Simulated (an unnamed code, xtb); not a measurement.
# Redistribution: C3H8 + C3H8Si → C3H10Si + C3H6

Species: C3H8 (propane) `CCC`, singlet; C3H8Si (prop-2-enylsilane) `C=CC[SiH3]`, singlet; C3H10Si `CC(C)[SiH3]`, singlet; C3H6 (propene) `C=CC`, singlet. The partners trade H for SiH3; both sit on C, so the bond types are kept.

Shapes, held fixed at every level: PBE0-D4/def2-TZVP. Flexible molecules stand in one conformer, not always the lowest. Programs: unnamed code, xtb 6.7.1. Electronic energies: no zero-point or thermal term.

```json
{"level": "GFN2-xTB", "kind": "semi-empirical", "ΔE (kJ/mol)": "+0.8", "less CCSD(T)/CBS estimate": "-0.5", "core time (sum over the molecules)": "–"}
{"level": "HF/def2-TZVPP", "kind": "Hartree–Fock", "ΔE (kJ/mol)": "+4.1", "less CCSD(T)/CBS estimate": "+2.8", "core time (sum over the molecules)": "–"}
{"level": "PBE-D4/def2-TZVPP", "kind": "GGA", "ΔE (kJ/mol)": "+0.6", "less CCSD(T)/CBS estimate": "-0.7", "core time (sum over the molecules)": "23 s"}
{"level": "r2SCAN-D4/def2-TZVPP", "kind": "meta-GGA", "ΔE (kJ/mol)": "+1.2", "less CCSD(T)/CBS estimate": "-0.1", "core time (sum over the molecules)": "37 s"}
{"level": "B3LYP-D4/def2-TZVPP", "kind": "global hybrid", "ΔE (kJ/mol)": "+1.0", "less CCSD(T)/CBS estimate": "-0.3", "core time (sum over the molecules)": "41 s"}
{"level": "PBE0-D4/def2-TZVPP", "kind": "global hybrid", "ΔE (kJ/mol)": "+1.4", "less CCSD(T)/CBS estimate": "+0.1", "core time (sum over the molecules)": "24 s"}
{"level": "B2PLYP/def2-TZVPP", "kind": "double hybrid", "ΔE (kJ/mol)": "+1.8", "less CCSD(T)/CBS estimate": "+0.5", "core time (sum over the molecules)": "43 s"}
{"level": "CCSD(T)/def2-TZVPP", "kind": "coupled cluster or CI", "ΔE (kJ/mol)": "+1.3", "less CCSD(T)/CBS estimate": "0.0", "core time (sum over the molecules)": "12 min"}
{"level": "CCSD(T)/CBS estimate", "kind": "coupled cluster or CI", "ΔE (kJ/mol)": "+1.3", "less CCSD(T)/CBS estimate": "0.0", "core time (sum over the molecules)": "16 min"}
```

The highest level, CCSD(T)/CBS estimate, gives ΔE = +1.3 kJ/mol; the levels span +0.6 to +4.1. That is about zero within the method's error. The column of differences is taken from that level and isn't an error. No measured value is set beside it here. The CBS estimate extrapolates MP2 from def2-TZVPP and def2-QZVPP and adds CCSD(T) − MP2 in the triple-zeta set, cores frozen. Core time is wall time times threads, on shared x86 and Arm servers, and rough.

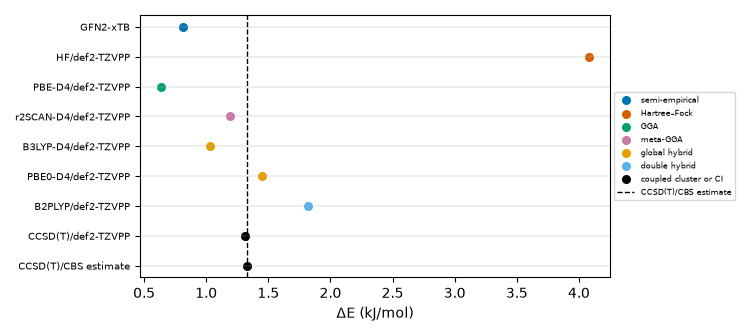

The values of the table, level by level.

Run times: wall time, on various AMD EPYC, Arm Neoverse and Intel Xeon processors (where recorded). For example: PBE0-D4/def2-TZVPP single point in the unnamed code (4 runs, 9 to 14 atoms), 1.2 to 2.8 s each on 2 to 4 threads; B3LYP-D4/def2-TZVPP single point in the unnamed code (4 runs, 9 to 14 atoms), 1.4 to 4.4 s each on 2 to 4 threads; PBE0-D4/def2-TZVP vibrational analysis in the unnamed code (3 runs, 9 to 14 atoms), 38 s to 2.5 min each on 2 to 4 threads. The times give a sense of scale, and aren't a controlled comparison. Some hosts were shared, so the times are rough. The unnamed code was a development build.
